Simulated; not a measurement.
**As2S: what a guessed cell relaxes into**

The task: take a trial cell of As2S to zero force and stress.

Program: an electronic-structure code. Level of theory: DFT PBE, scalar-relativistic, plane waves, PAW. These are calculated values, not measurements.

**1. The starting structure**

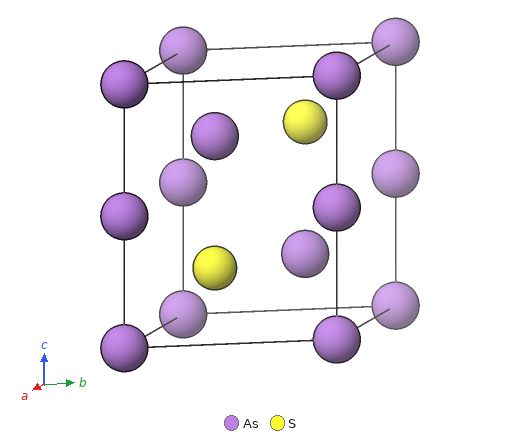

Start, viewed slightly off an axis; arsenic purple, sulfur yellow. Atoms on the faces are drawn again on the opposite ones.

As a file:

```cif
data_structure
_symmetry_space_group_name_H-M 'P6_3/mmc'
_symmetry_Int_Tables_number 194
_cell_length_a 4.8009
_cell_length_b 4.8009
_cell_length_c 5.8501
_cell_angle_alpha 90.000
_cell_angle_beta 90.000
_cell_angle_gamma 120.000
_cell_volume 116.77
loop_
_atom_site_label
_atom_site_type_symbol
_atom_site_symmetry_multiplicity
_atom_site_Wyckoff_symbol
_atom_site_fract_x
_atom_site_fract_y
_atom_site_fract_z
_atom_site_occupancy
As1 As 2 c 0.33333 0.66667 0.25000 1
As2 As 2 a 0.00000 0.00000 0.00000 1
S1 S 2 d 0.33333 0.66667 0.75000 1
```

The cell is invented: species swapped into a database cell of InCu2 (P6_3/mmc, No. 194), with S on the In sites and As on the Cu sites. The dimensions are guesses.

**2. A first look at the guess**

input.yaml

```yaml
crystal:
  lattice:
    - [4.80091138, 0.0, 0.0]
    - [-2.40045569, 4.15771121, 0.0]
    - [0.0, 0.0, 5.85013086]
  atoms:
    - { symbol: As, position: [0.33333333, 0.66666667, 0.25] }
    - { symbol: As, position: [0.66666667, 0.33333333, 0.75] }
    - { symbol: As, position: [0.0, 0.0, 0.0] }
    - { symbol: As, position: [0.0, 0.0, 0.5] }
    - { symbol: S, position: [0.33333333, 0.66666667, 0.75] }
    - { symbol: S, position: [0.66666667, 0.33333333, 0.25] }
basis:
  ecutwfc: 420
kpoints:
  mp_grid: { grid: [6, 6, 4] }
hamiltonian:
  xc: pbe
scf:
  occupations: { method: gaussian, width: 0.1 }
  lower_state_search: "off"
output:
  forces: true
  stress: true
  eigenvalues: true
```

On the command line:

```
$ dft run input.yaml --threads 1 --pin off --max-ram 2560MiB --backend cpu --events-out ev --progress --plain --runs-dir out
```

Output, shortened:

```text
[...]
SCF converged after 7 iterations
Free energy (F): -21225.056674 eV
[...]
E sigma→0 (E₀):  -21225.049593 eV
Entropy (-TS):   -0.014162 eV (-2.360 meV/atom)
Fermi energy:    10.248612 eV
[...]
--- Forces (eV/Å), atoms counted from 1 ---
  atom   1  As     0.00000000     0.00000000     0.00000000
  atom   2  As    -0.00000000    -0.00000000    -0.00000000
  atom   3  As     0.00000000     0.00000000     0.00000000
  atom   4  As    -0.00000000     0.00000000     0.00000000
  atom   5  S      0.00000000     0.00000000     0.00000000
  atom   6  S     -0.00000000    -0.00000000    -0.00000000
[...]
--- Stress (GPa, compression-positive) ---
       -3.952567       0.000000      -0.000000
        0.000000      -3.952567      -0.000000
       -0.000000      -0.000000      -5.136223
  P = ⅓ Tr σ = -4.3471 GPa (-43.471 kbar)
--- Band table (eV; the first three rows and the last of 21) ---
[...]
```

Wall time 1.6 s (1 thread of AMD EPYC 9R45 (Zen 5), shared host); peak memory 0.46 GiB.

From the probe: pressure -4.3 GPa, largest force 0.00 eV/Å, gap on this mesh none (metal). A cheap, loose relaxation comes first.

**3. Coarse relaxation**

input.yaml, as its differences from that of step 2:

```diff
@@ -25 +25,6 @@
   eigenvalues: true
+relax:
+  adjacent_minimum: "off"
+  f_tol: 0.04
+  max_steps: 70
+  cell: { stress_tol: 0.4 }
```

On the command line:

```
$ dft run input.yaml --threads 1 --pin off --max-ram 2560MiB --backend cpu --events-out ev --progress --plain --runs-dir out
```

Output:

```text
Warning: RAYON_NUM_THREADS=1 ignored (pool sized by the plan → 1); use --threads N
Engine: dft, x86_64-unknown-linux-gnu
Pseudopotentials: kind: paw
Pseudopotential: As, paw, valence charge 15, recommended cutoff 420 eV (normal), As.paw
Pseudopotential: S, paw, valence charge 6, recommended cutoff 420 eV (normal), S.paw
Functional definition: PBE
  parameter kappa = 0.804
  parameter beta = 0.06672455060314922
  exchange = pbe_x(kappa = kappa, mu = beta*pi^2/3)
  correlation = pbe_c(beta = beta)
Crystal: 6 atoms, lattice volume = 116.773 Å³
Basis set: ecut = 420 eV, 2251 PW (Γ), exchange–correlation on 72×72×80 points (8 copies of the dense FFT grid, shifted against one another)
Bands: 44, of which v1, the nominal top of the filled ones, is band 36 counted from 1 (35 counted from 0)
Symmetry: 24 space group operations
Space group: P63/mmc (ITA 194), of the structure as read, at distance tolerance 4.9e-5 Å
k-points: 21 of 144
Non-local potential: As, projectors of the file, l = 0: 2, l = 1: 2, l = 2: 3, l = 3: 1
Non-local potential: S, projectors of the file, l = 0: 2, l = 1: 2, l = 2: 2
PAW form: soft (Blöchl's): semilocal exchange-correlation on the pseudo side does not see the compensation charge
PAW one-centre angular grid: As, 590 points (default); XC on 64 Gauss nodes
PAW one-centre angular grid: S, 110 points (default); XC on 64 Gauss nodes
Initial density: superposition of atomic densities (neutral atoms: chi_scale 0, normalization atom), corrected by the library's trained network
Initial wavefunctions: pseudopotential atomic-orbital guess
Functional: x = pbe(κ = 0.804, μ = 0.2195149727645171), c = pbe(β = 0.06672455060314922)
SCF iter   1: F=—  HF=-21225.057162 eV  |F-HF|=—  |Δ(HF+E_count)|=         —  Δρ=2.08e-3  dr2=6.31e-3  ethr=1.77e-3  ⟨swp⟩=6.1  Hψ=3393  notcnv=0
preconditioner: auto → Kerker (q_TF=auto, 2.517 Å⁻¹)  [metal: Δε(μ)=0.039 eV  Ē_g=8.135 eV  σ=0.100 eV  W_gap=0.21  n_scr=22 (ndim 8)  ℏωp=19.4 eV  f_vac=0.000  D(μ)=2.71/eV (n_scr^D=20)]
SCF iter   2: F=—  HF=-21225.056111 eV  |F-HF|=—  |Δ(HF+E_count)|=   1.05e-3  Δρ=1.28e-3  dr2=2.45e-3  ethr=8.76e-6  ⟨swp⟩=1.8  Hψ=1163  notcnv=0
SCF iter   3: F=—  HF=-21225.056738 eV  |F-HF|=—  |Δ(HF+E_count)|=   6.27e-4  Δρ=2.99e-4  dr2=1.74e-4  ethr=3.40e-6  ⟨swp⟩=2.0  Hψ=1429  notcnv=0
SCF iter   4: F=—  HF=-21225.056592 eV  |F-HF|=—  |Δ(HF+E_count)|=   1.46e-4  Δρ=1.39e-4  dr2=2.36e-5  ethr=2.42e-7  ⟨swp⟩=2.0  Hψ=1640  notcnv=0
SCF iter   5: F=—  HF=-21225.056675 eV  |F-HF|=—  |Δ(HF+E_count)|=   8.26e-5  Δρ=4.66e-5  dr2=1.98e-6  ethr=3.27e-8  ⟨swp⟩=2.0  Hψ=1649  notcnv=0
SCF iter   6: F=—  HF=-21225.056674 eV  |F-HF|=—  |Δ(HF+E_count)|=   3.96e-7  Δρ=1.14e-5  dr2=2.25e-7  ethr=2.75e-9  ⟨swp⟩=2.0  Hψ=1649  notcnv=0
SCF iter   7: F=-21225.056674 eV  HF=-21225.056674 eV  |F-HF|=1.17e-7  |Δ(HF+E_count)|=   2.70e-8  Δρ=7.25e-6  dr2=6.98e-8  ethr=1.39e-10  ⟨swp⟩=6.9  Hψ=3789  notcnv=0
SCF 1 converged in 7 iterations: F = -21225.056674 eV  dr2 = 6.98e-8
relax step   1: F+E_penalty+E_count = -21225.05667420 eV  Δ(F+E_penalty+E_count) = +0.000e0 eV  max|allowed force component| = 2.591e-16 eV/Å  Δτ_max = 0.0000 Å  P = -4.347 GPa  Ω = 116.773 Å³  (7 SCF iters, dr2 threshold 1.00e-7 eV, accepted)
Crystal: 6 atoms, lattice volume = 105.522 Å³
Basis set: ecut = 420 eV, 2077 PW (Γ), exchange–correlation on 72×72×80 points (8 copies of the dense FFT grid, shifted against one another)
Initial density: handed on by an earlier stage of this run
Initial wavefunctions: those handed on with the density
iter 1 solved again at ethr=2.59e-5 eV; its pass at ethr=3.10e-3 eV (dr2=1.86e-2 eV) is discarded
SCF iter   1: F=—  HF=-21225.116324 eV  |F-HF|=—  |Δ(HF+E_count)|=         —  Δρ=2.76e-3  dr2=1.85e-2  ethr=2.59e-5  ⟨swp⟩=1.0  Hψ=4162  notcnv=0
preconditioner: auto → Resta (q_TF=auto, 2.560 Å⁻¹)  ε∞=6.5  [insulator: Δε(μ)=0.125 eV  Ē_g=8.717 eV  σ=0.100 eV  W_gap=0.51  n_scr=22 (ndim 8)  ℏωp=20.4 eV  f_vac=0.000  D(μ)=2.42/eV (n_scr^D=20)  ε∞_Penn≈6.5]
SCF iter   2: F=—  HF=-21225.113834 eV  |F-HF|=—  |Δ(HF+E_count)|=   2.49e-3  Δρ=1.69e-3  dr2=6.85e-3  ethr=2.58e-5  ⟨swp⟩=1.0  Hψ=924  notcnv=0
SCF iter   3: F=—  HF=-21225.112695 eV  |F-HF|=—  |Δ(HF+E_count)|=   1.14e-3  Δρ=3.45e-4  dr2=1.85e-4  ethr=9.51e-6  ⟨swp⟩=2.6  Hψ=1360  notcnv=0
SCF iter   4: F=—  HF=-21225.112666 eV  |F-HF|=—  |Δ(HF+E_count)|=   2.88e-5  Δρ=1.60e-4  dr2=1.84e-5  ethr=2.57e-7  ⟨swp⟩=2.0  Hψ=1687  notcnv=0
iter 5 did not close the SCF: its close was put off for the readings that it lacked (scf_convergence_deferred on its scf_iter line)
SCF iter   5: F=-21225.112674 eV  HF=-21225.112675 eV  |F-HF|=1.24e-7  |Δ(HF+E_count)|=   8.19e-6  Δρ=2.08e-5  dr2=5.15e-7  ethr=2.55e-8  ⟨swp⟩=2.1  Hψ=1315  notcnv=0
SCF iter   6: F=-21225.112675 eV  HF=-21225.112675 eV  |F-HF|=5.24e-8  |Δ(HF+E_count)|=   1.09e-7  Δρ=5.45e-6  dr2=2.52e-8  ethr=7.15e-10  ⟨swp⟩=2.0  Hψ=3462  notcnv=0
SCF 2 converged in 6 iterations: F = -21225.112675 eV  dr2 = 2.52e-8
relax step   2: F+E_penalty+E_count = -21225.11267459 eV  Δ(F+E_penalty+E_count) = -5.600e-2 eV  max|allowed force component| = 3.706e-17 eV/Å  Δτ_max = 0.0000 Å  P = +3.650 GPa  Ω = 105.522 Å³  energy of the carried Pulay correction = +1.352e-3 eV  (6 SCF iters, dr2 threshold 6.00e-7 eV, accepted)
Crystal: 6 atoms, lattice volume = 110.345 Å³
Basis set: ecut = 420 eV, 2173 PW (Γ), exchange–correlation on 72×72×80 points (8 copies of the dense FFT grid, shifted against one another)
iter 1 solved again at ethr=4.89e-6 eV; its pass at ethr=3.10e-3 eV (dr2=3.52e-3 eV) is discarded
SCF iter   1: F=—  HF=-21225.160563 eV  |F-HF|=—  |Δ(HF+E_count)|=         —  Δρ=1.18e-3  dr2=3.49e-3  ethr=4.89e-6  ⟨swp⟩=1.4  Hψ=4080  notcnv=0
preconditioner: auto → Kerker (q_TF=auto, 2.541 Å⁻¹)  [metal: Δε(μ)=0.063 eV  Ē_g=8.461 eV  σ=0.100 eV  W_gap=0.33  n_scr=22 (ndim 8)  ℏωp=20.0 eV  f_vac=0.000  D(μ)=2.50/eV (n_scr^D=20)]
SCF iter   2: F=—  HF=-21225.160226 eV  |F-HF|=—  |Δ(HF+E_count)|=   3.37e-4  Δρ=7.95e-4  dr2=1.61e-3  ethr=4.84e-6  ⟨swp⟩=1.0  Hψ=924  notcnv=0
SCF iter   3: F=—  HF=-21225.160007 eV  |F-HF|=—  |Δ(HF+E_count)|=   2.19e-4  Δρ=2.14e-4  dr2=1.08e-4  ethr=2.23e-6  ⟨swp⟩=2.6  Hψ=1434  notcnv=0
SCF iter   4: F=—  HF=-21225.160073 eV  |F-HF|=—  |Δ(HF+E_count)|=   6.61e-5  Δρ=9.08e-5  dr2=6.84e-6  ethr=1.50e-7  ⟨swp⟩=2.0  Hψ=1687  notcnv=0
iter 5 did not close the SCF: its close was put off for the readings that it lacked (scf_convergence_deferred on its scf_iter line)
SCF iter   5: F=-21225.160076 eV  HF=-21225.160076 eV  |F-HF|=6.01e-9  |Δ(HF+E_count)|=   2.89e-6  Δρ=1.49e-5  dr2=2.53e-7  ethr=9.50e-9  ⟨swp⟩=3.0  Hψ=1636  notcnv=0
SCF iter   6: F=-21225.160076 eV  HF=-21225.160076 eV  |F-HF|=4.57e-8  |Δ(HF+E_count)|=   6.40e-8  Δρ=4.92e-6  dr2=2.80e-8  ethr=3.51e-10  ⟨swp⟩=2.0  Hψ=3349  notcnv=0
SCF 3 converged in 6 iterations: F = -21225.160076 eV  dr2 = 2.80e-8
relax step   3: F+E_penalty+E_count = -21225.16007554 eV  Δ(F+E_penalty+E_count) = -4.740e-2 eV  max|allowed force component| = 3.702e-16 eV/Å  Δτ_max = 0.0000 Å  P = -0.308 GPa  Ω = 110.345 Å³  energy of the carried Pulay correction = +7.550e-4 eV  (6 SCF iters, dr2 threshold 6.00e-7 eV, accepted)
Crystal: 6 atoms, lattice volume = 109.935 Å³
iter 1 solved again at ethr=6.23e-8 eV; its pass at ethr=3.10e-3 eV (dr2=4.49e-5 eV) is discarded
SCF iter   1: F=—  HF=-21225.160666 eV  |F-HF|=—  |Δ(HF+E_count)|=         —  Δρ=1.30e-4  dr2=3.79e-5  ethr=6.23e-8  ⟨swp⟩=2.5  Hψ=3917  notcnv=0
preconditioner: auto → Kerker (q_TF=auto, 2.542 Å⁻¹)  [metal: Δε(μ)=0.075 eV  Ē_g=8.480 eV  σ=0.100 eV  W_gap=0.38  n_scr=22 (ndim 8)  ℏωp=20.0 eV  f_vac=0.000  D(μ)=2.44/eV (n_scr^D=20)]
SCF iter   2: F=—  HF=-21225.160787 eV  |F-HF|=—  |Δ(HF+E_count)|=   1.21e-4  Δρ=8.59e-5  dr2=1.76e-5  ethr=5.27e-8  ⟨swp⟩=1.0  Hψ=924  notcnv=0
SCF iter   3: F=—  HF=-21225.160784 eV  |F-HF|=—  |Δ(HF+E_count)|=   2.55e-6  Δρ=2.02e-5  dr2=9.32e-7  ethr=2.45e-8  ⟨swp⟩=2.6  Hψ=1394  notcnv=0
iter 4 did not close the SCF: its close was put off for the readings that it lacked (scf_convergence_deferred on its scf_iter line)
SCF iter   4: F=-21225.160784 eV  HF=-21225.160784 eV  |F-HF|=1.83e-8  |Δ(HF+E_count)|=   5.88e-7  Δρ=1.03e-5  dr2=8.34e-8  ethr=1.29e-9  ⟨swp⟩=2.0  Hψ=1687  notcnv=0
iter 5 did not close the SCF: its close was put off for the readings that it lacked (scf_convergence_deferred on its scf_iter line)
SCF iter   5: F=-21225.160784 eV  HF=-21225.160784 eV  |F-HF|=4.37e-11  |Δ(HF+E_count)|=   2.89e-8  Δρ=1.56e-6  dr2=2.76e-9  ethr=1.16e-10  ⟨swp⟩=2.9  Hψ=1475  notcnv=0
SCF iter   6: F=-21225.160784 eV  HF=-21225.160784 eV  |F-HF|=2.18e-10  |Δ(HF+E_count)|=  6.62e-10  Δρ=5.05e-7  dr2=2.84e-10  ethr=3.83e-12  ⟨swp⟩=1.0  Hψ=2631  notcnv=0
SCF 4 converged in 6 iterations: F = -21225.160784 eV  dr2 = 2.84e-10
relax step   4: F+E_penalty+E_count = -21225.16078374 eV  Δ(F+E_penalty+E_count) = -7.082e-4 eV  max|allowed force component| = 2.591e-16 eV/Å  Δτ_max = 0.0000 Å  P = -0.002 GPa  Ω = 109.935 Å³  energy of the carried Pulay correction = +8.039e-4 eV  (6 SCF iters, dr2 threshold 6.00e-7 eV, accepted)
Basis set: ecut = 420 eV, 2173 PW (Γ), exchange–correlation on 64×64×80 points (8 copies of the dense FFT grid, shifted against one another)
Initial wavefunctions: pseudopotential atomic-orbital guess (no wavefunctions were taken with the density)
iter 1 solved again at ethr=8.98e-9 eV; its pass at ethr=3.10e-3 eV (dr2=6.47e-6 eV) is discarded
SCF iter   1: F=—  HF=-21225.159906 eV  |F-HF|=—  |Δ(HF+E_count)|=         —  Δρ=2.76e-5  dr2=2.38e-7  ethr=8.98e-9  ⟨swp⟩=3.0  Hψ=5666  notcnv=0
preconditioner: auto → Kerker (q_TF=auto, 2.542 Å⁻¹)  [metal: Δε(μ)=0.074 eV  Ē_g=8.480 eV  σ=0.100 eV  W_gap=0.37  n_scr=22 (ndim 8)  ℏωp=20.0 eV  f_vac=0.000  D(μ)=2.44/eV (n_scr^D=20)]
SCF iter   2: F=—  HF=-21225.160030 eV  |F-HF|=—  |Δ(HF+E_count)|=   1.24e-4  Δρ=2.12e-5  dr2=2.26e-7  ethr=3.30e-10  ⟨swp⟩=2.0  Hψ=1689  notcnv=0
SCF iter   3: F=—  HF=-21225.160030 eV  |F-HF|=—  |Δ(HF+E_count)|=   8.05e-8  Δρ=9.87e-6  dr2=5.38e-8  ethr=3.13e-10  ⟨swp⟩=1.1  Hψ=929  notcnv=0
iter 4 did not close the SCF: its close was put off for the readings that it lacked (scf_convergence_deferred on its scf_iter line)
SCF iter   4: F=-21225.160030 eV  HF=-21225.160030 eV  |F-HF|=4.15e-10  |Δ(HF+E_count)|=   1.08e-8  Δρ=1.18e-6  dr2=1.05e-9  ethr=7.48e-11  ⟨swp⟩=2.2  Hψ=1359  notcnv=0
iter 5 did not close the SCF: its close was put off for the readings that it lacked (scf_convergence_deferred on its scf_iter line)
SCF iter   5: F=-21225.160030 eV  HF=-21225.160030 eV  |F-HF|=2.18e-11  |Δ(HF+E_count)|=  2.18e-11  Δρ=1.45e-7  dr2=2.02e-11  ethr=1.46e-12  ⟨swp⟩=2.0  Hψ=1687  notcnv=0
SCF iter   6: F=-21225.160030 eV  HF=-21225.160030 eV  |F-HF|=0.00e0  |Δ(HF+E_count)|=  1.46e-11  Δρ=8.64e-8  dr2=6.81e-12  ethr=1.00e-12  ⟨swp⟩=2.0  Hψ=2391  notcnv=0
SCF 5 converged in 6 iterations: F = -21225.160030 eV  dr2 = 6.81e-12
relax step   5: F+E_penalty+E_count = -21225.16003039 eV  Δ(F+E_penalty+E_count) = +7.534e-4 eV  max|allowed force component| = 2.592e-16 eV/Å  Δτ_max = 0.0000 Å  P = -0.004 GPa  Ω = 109.935 Å³  stress off target by 1.17e-1 GPa  SCF on the basis re-selected at this cell (its energy is not comparable with the rows above)  (6 SCF iters)
basis re-selected at this cell: Δ(F+E_penalty+E_count) = +7.534e-4 eV, ΔP = -0.001 GPa vs the last step (what re-selecting the basis moved, of the pressure what is left beyond the Pulay correction that the steps carried, after the strain that the cell walked since its last selection, with what the two solves' SCF thresholds leave and, on support functions, any second-order correction that the steps lacked; it is no measure of the basis error at this ecutwfc). The dense FFT grid was sized anew with the basis: this SCF ran on 32×32×40 points, the steps before it on 36×36×40, so part of this shift can come from that change (see relax.cell in the input reference). This SCF's stress stands 1.17e-1 GPa from its target on what of the cell is left free (relax.cell.stress_tol is 4.00e-1 GPa) and its largest allowed force component is 2.59e-16 eV/Å (relax.f_tol is 4.00e-2 eV/Å): within both
SCF converged after 6 iterations
Free energy (F): -21225.160030 eV
Harris-Foulkes:  -21225.160030 eV  (|F-HF|=0.00e0)
Internal energy: -21225.147809 eV  (E = F + TS)
E sigma→0 (E₀):  -21225.153920 eV
Entropy (-TS):   -0.012222 eV (-2.037 meV/atom)
Fermi energy:    11.234481 eV
--- Per-component energies (eV) ---
  E_band       = -844.773722
  E_kinetic    = 615.863185
  E_local      = -6527.446717  (includes V_loc(G=0)·N_el)
  E_nonlocal   = -2625.977605
  E_hartree    = 3627.581361
  E_xc         = -509.089661
  E_vxc        = -489.049304  (∫ρ·V_xc dr)
  E_paw        = -8535.715674  (= ΣΔE_a)
  E_vpaw       = 926.673886  (= ΣTr[D̂ρ^β])
  E_aug_tail   = 0.000033  (compensation charges beyond the density's cutoff)
  E_ewald      = -7270.362730
  E_smearing   = -0.012222  (= −TS)
  E_closure    = 0.000000  (closes the sum)
  Σ components = -21225.160030   (vs F -21225.160030, Δ=0.00e0)
--- Forces (eV/Å), atoms counted from 1 ---
  atom   1  As     0.00000000     0.00000000    -0.00000000
  atom   2  As     0.00000000    -0.00000000     0.00000000
  atom   3  As    -0.00000000    -0.00000000     0.00000000
  atom   4  As     0.00000000     0.00000000     0.00000000
  atom   5  S      0.00000000     0.00000000    -0.00000000
  atom   6  S      0.00000000    -0.00000000     0.00000000
  max |Σ_I F_I| component: 5.64e-17 eV/Å
--- Stress (GPa, compression-positive) ---
        0.053010       0.000000       0.000000
        0.000000       0.053010      -0.000000
        0.000000      -0.000000      -0.116784
  P = ⅓ Tr σ = -0.0036 GPa (-0.036 kbar)
--- Band table (eV; the first three rows and the last of 21) ---
  k-point 0: bands = ["-25.2854", "-25.2854", "-25.2850", "-25.2850", "-25.2690", "-25.2690", "-25.2672", "-25.2672", "-25.2618", "-25.2610", "-24.8506", "-24.8311", "-24.8311", "-24.8287", "-24.8287", "-24.8267", "-24.8267", "-24.8133", "-24.8133", "-24.7920", "-4.4683", "-1.9966", "1.0010", "1.0421", "1.1536", "3.2482", "6.0894", "6.0894", "6.7574", "6.7574", "6.8542", "8.0222", "8.0285", "8.0822", "8.0822", "10.9443", "10.9443", "11.1808", "11.1808", "12.5910", "15.3626", "15.4209", "15.4209", "16.1038"]
  k-point 1: bands = ["-25.2853", "-25.2853", "-25.2850", "-25.2850", "-25.2688", "-25.2688", "-25.2675", "-25.2675", "-25.2616", "-25.2611", "-24.8420", "-24.8291", "-24.8291", "-24.8279", "-24.8279", "-24.8271", "-24.8271", "-24.8158", "-24.8158", "-24.8006", "-4.2277", "-2.5750", "0.7357", "1.0542", "2.1231", "2.8815", "6.2830", "6.2830", "6.3668", "6.9413", "6.9413", "7.8037", "7.8037", "8.8011", "9.3203", "9.3203", "9.6684", "10.7594", "13.0646", "13.0646", "13.9909", "15.4791", "15.6916", "15.6916"]
  k-point 2: bands = ["-25.2852", "-25.2852", "-25.2852", "-25.2852", "-25.2681", "-25.2681", "-25.2681", "-25.2681", "-25.2613", "-25.2613", "-24.8279", "-24.8279", "-24.8279", "-24.8279", "-24.8221", "-24.8221", "-24.8221", "-24.8221", "-24.8213", "-24.8213", "-3.5393", "-3.5393", "0.9615", "0.9615", "2.5420", "2.5420", "6.7790", "6.7790", "6.7790", "6.7790", "7.5756", "7.5756", "8.0682", "8.0682", "8.0682", "8.0682", "11.2983", "11.2983", "12.6459", "12.6459", "14.8395", "14.8395", "14.8395", "14.8395"]
  k-point 20: bands = ["-25.2852", "-25.2852", "-25.2849", "-25.2849", "-25.2681", "-25.2681", "-25.2680", "-25.2680", "-25.2612", "-25.2612", "-24.8279", "-24.8279", "-24.8278", "-24.8278", "-24.8223", "-24.8223", "-24.8222", "-24.8222", "-24.8212", "-24.8212", "-2.1467", "-2.1467", "-0.3560", "-0.3560", "-0.0665", "-0.0665", "7.1837", "7.1837", "8.2204", "8.2204", "8.4639", "8.4639", "8.4747", "8.4747", "10.1790", "10.1790", "10.9236", "10.9236", "13.1663", "13.1663", "14.1853", "14.1853", "15.0021", "15.0021"]
--- Relaxed structure (4 steps of the walk, 4 accepted, 1 SCFs on fresh bases) ---
  F+E_penalty+E_count = -21225.16003039 eV   max|allowed force component| = 2.592e-16 eV/Å   (the final SCF, on the basis selected at the relaxed cell)
  cell:  # Å, volume = 109.9354 Å³
    - [4.7293203062911, 0.0, 5.044502908396333e-34]
    - [-2.36466015314555, 4.095711527881695, -3.442846220882929e-18]
    - [6.146958321999816e-34, -4.844276066861607e-18, 5.6755677059616705]
  atoms:
    - { symbol: As, position: [0.33333333333333326, 0.6666666666666665, 0.25] }
    - { symbol: As, position: [0.6666666666666666, 0.33333333333333326, 0.7500000000000001] }
    - { symbol: As, position: [1.6496864679587692e-34, -4.5035159835833057e-35, 1.3717142904412656e-36] }
    - { symbol: As, position: [1.925929944387236e-34, 0.0, 0.5] }
    - { symbol: S, position: [0.33333333333333326, 0.6666666666666665, 0.7500000000000001] }
    - { symbol: S, position: [0.6666666666666666, 0.33333333333333326, 0.25] }
```

Wall time 8.6 s (1 thread of AMD EPYC 9R45 (Zen 5), shared host); peak memory 0.49 GiB.

The steps of the relaxation:

```
step  E - E(step 1) (eV/cell)  largest force component (eV/Å)  pressure (GPa)  volume (Å³)
   1                   0.0000                          0.0000           -4.35       116.77
   2                  -0.0560                          0.0000            3.65       105.52
   3                  -0.1034                          0.0000           -0.31       110.35
   4                  -0.1041                          0.0000            0.00       109.94
   5                  -0.1034                          0.0000            0.00       109.94
```

Step 1 is the start. Step 5 repeats the geometry before it on a plane-wave basis chosen anew for that cell, so its energy need not be comparable with the rows above.

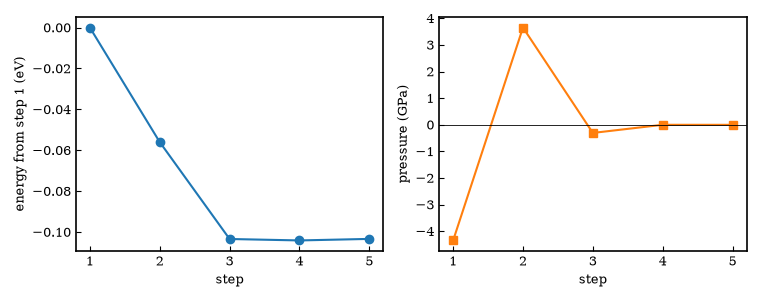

Energy and pressure along the relaxation.

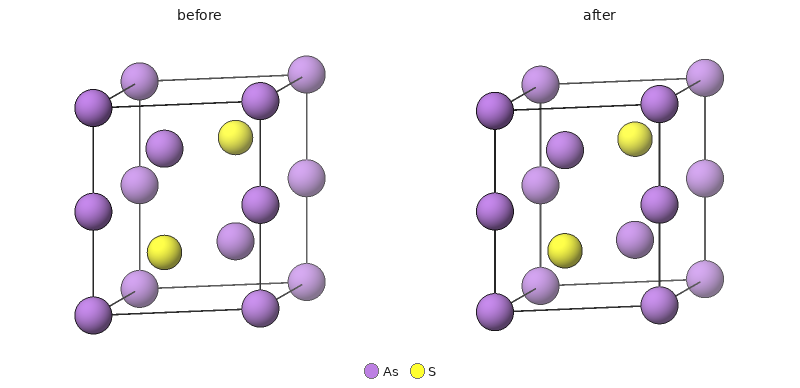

Before and after, at one scale.

|  | before | after | change |
| --- | --- | --- | --- |
| a (Å) | 4.801 | 4.729 | -1.5 % |
| b (Å) | 4.801 | 4.729 | -1.5 % |
| c (Å) | 5.850 | 5.676 | -3.0 % |
| volume (Å³/atom) | 19.46 | 18.32 | -5.9 % |
| shortest distance (Å) | 2.772 | 2.730 | -1.5 % |
| space group (0.01 Å) | P6_3/mmc | P6_3/mmc | same |

Forces and stress were held to the start's 24 operations: a distortion of lower symmetry was not tested.

(Continued in part 2 of 3.)
